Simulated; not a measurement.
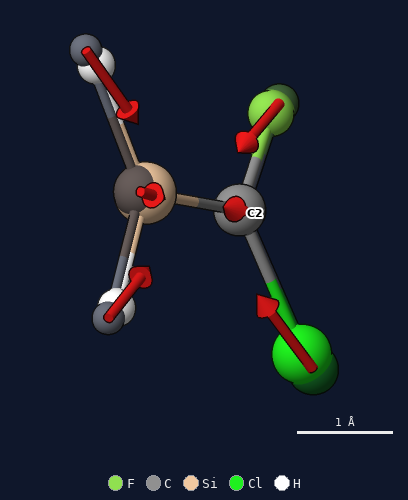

This is a relaxation of CH₂ClFSi. The starting structure is drawn faded, the final one solid; red arrows show the displacements, 5 times their true length. The two geometries are superimposed by the best rigid fit.

The picture is a ball-and-stick view, seen from a free direction.



The calculation used RKS PBE-D4/def2-SVP. (force threshold 0.03 eV/Å; at most 250 steps)

> Describe the change and its energy.

The Cl atom moves most after the best rigid fit: 0.24 Å. By element the largest moves are Cl 0.24 Å, H 0.23 Å, F 0.21 Å, Si 0.10 Å, C 0.08 Å. Some distances before and after: C–Cl 1.918 → 1.738 Å, C–Si 1.934 → 1.756 Å, H–Si 1.648 → 1.488 Å, C–F 1.493 → 1.338 Å. Over 4 geometry steps the energy falls by 34.2 kcal/mol. Largest force component: 3.2 eV/Å at the start, 0.019 eV/Å at the end.

Cost: the run behind this (6 atoms in its input) needed 8 s on 2 threads of Arm Neoverse V1. Command: `dft run in.yaml --threads 2 --pin off --events-out ev --progress --plain --max-ram 4352MiB`. The host was shared, so the time is rough. The program was a development build.
